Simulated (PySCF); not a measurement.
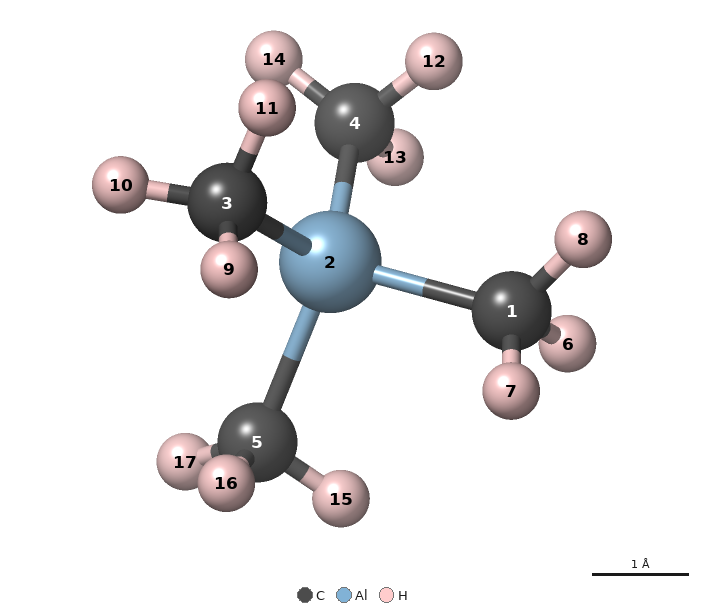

State: charge −1, singlet. Geometry: a frame of a GFN2-xTB molecular-dynamics simulation, not a minimum.

Give these bond angles: C1–Al2–C3, C1–Al2–C4, C1–Al2–C5, Al2–C1–H6, Al2–C1–H8, Al2–C3–H10, Al2–C3–H11, Al2–C4–H13, Al2–C5–H15, Al2–C5–H17, C3–Al2–C4, C4–Al2–C5.

```json
{"angle": "C1–Al2–C3", "degrees": "107.6"}
{"angle": "C1–Al2–C4", "degrees": "106.2"}
{"angle": "C1–Al2–C5", "degrees": "100.0"}
{"angle": "Al2–C1–H6", "degrees": "108.5"}
{"angle": "Al2–C1–H8", "degrees": "123.6"}
{"angle": "Al2–C3–H10", "degrees": "121.5"}
{"angle": "Al2–C3–H11", "degrees": "107.3"}
{"angle": "Al2–C4–H13", "degrees": "113.2"}
{"angle": "Al2–C5–H15", "degrees": "103.6"}
{"angle": "Al2–C5–H17", "degrees": "123.8"}
{"angle": "C3–Al2–C4", "degrees": "112.7"}
{"angle": "C4–Al2–C5", "degrees": "124.8"}
```

The PBE0/pcSseg-1 NMR shielding run behind this (17 atoms in its input) took 38 s on one thread (processor not recorded).
